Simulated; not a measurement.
```sh
dft run in.yaml --threads 2 --pin off --events-out ev --progress --plain --max-ram 4352MiB
```

```yaml
crystal:
  periodic: [false, false, false]
  atoms:
    - {symbol: B, position_ang: [0.020270, -0.480743, 0.961215]}
    - {symbol: Si, position_ang: [0.073314, -1.318990, 2.620567]}
    - {symbol: Si, position_ang: [-0.019492, 0.353010, -0.701305]}
    - {symbol: H, position_ang: [-0.372346, -0.338012, -1.964233]}
    - {symbol: H, position_ang: [0.298256, 1.784735, -0.916245]}
basis:
  gaussian: {orbitals: def2-TZVPP}
magnetization: {spin_polarized: true, initial_magnetization: 1}
hamiltonian: {xc: pbe, dispersion: d4}
```

Describe the molecule in this file.

Formula BH₂Si₂. It is an open-shell species. All atoms lie on one plane. Coordination: 1 B linear; 1 Si trigonal planar.

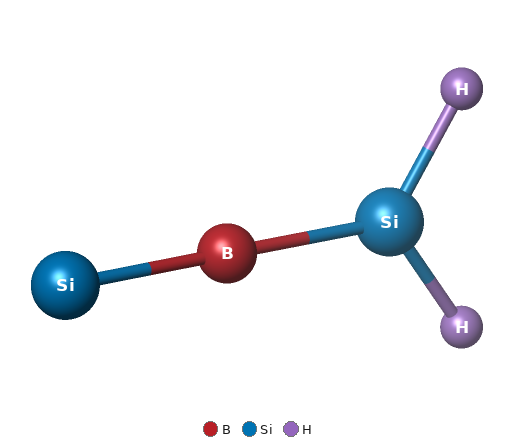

Time and hardware: the PBE-D4/def2-TZVPP run behind this (5 atoms in its input) took 7.5 s (wall time) on 2 threads of Arm Neoverse V2. The host was shared, so the time is rough. The program was a development build.
